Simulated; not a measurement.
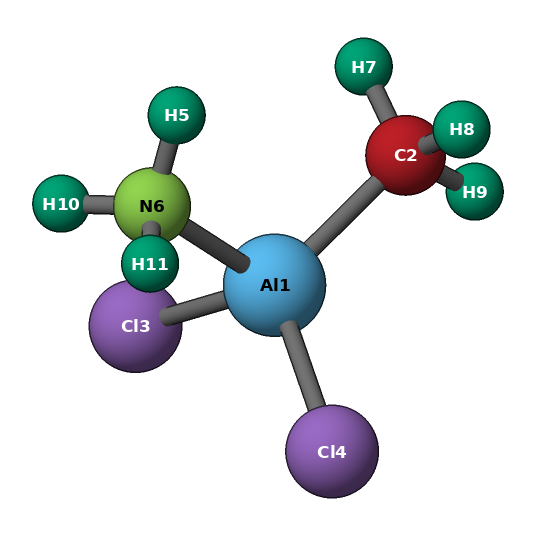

The questions are on Mulliken charges. The computed geometry is a stationary point of PBE0-D4/def2-TZVP, a saddle point of order 1. Properties computed with RKS PBE0-D4/def2-TZVP.

Q: Which atom carries the highest charge (most positive or least negative)?

A: Al1 (0.53 e).

Q: And the lowest?

A: C2 (−0.62 e).

List the Mulliken charges.

```json
{"atom": "Al1", "value (e)": "0.53"}
{"atom": "C2", "value (e)": "−0.62"}
{"atom": "Cl3", "value (e)": "−0.33"}
{"atom": "Cl4", "value (e)": "−0.33"}
{"atom": "H5", "value (e)": "0.29"}
{"atom": "N6", "value (e)": "−0.54"}
{"atom": "H7", "value (e)": "0.13"}
{"atom": "H8", "value (e)": "0.13"}
{"atom": "H9", "value (e)": "0.15"}
{"atom": "H10", "value (e)": "0.30"}
{"atom": "H11", "value (e)": "0.30"}
```

Mulliken values depend strongly on the basis set and can even reverse the polarity of a bond.

The PBE0-D4/def2-TZVP vibrational analysis behind this (11 atoms in its input) took 1.8 min of wall time on 8 threads of Arm Neoverse V1. Command: `dft run in.yaml --threads 8 --pin off --events-out ev --progress --plain --max-ram 19148MiB`. The host was shared, and the program was a development build.
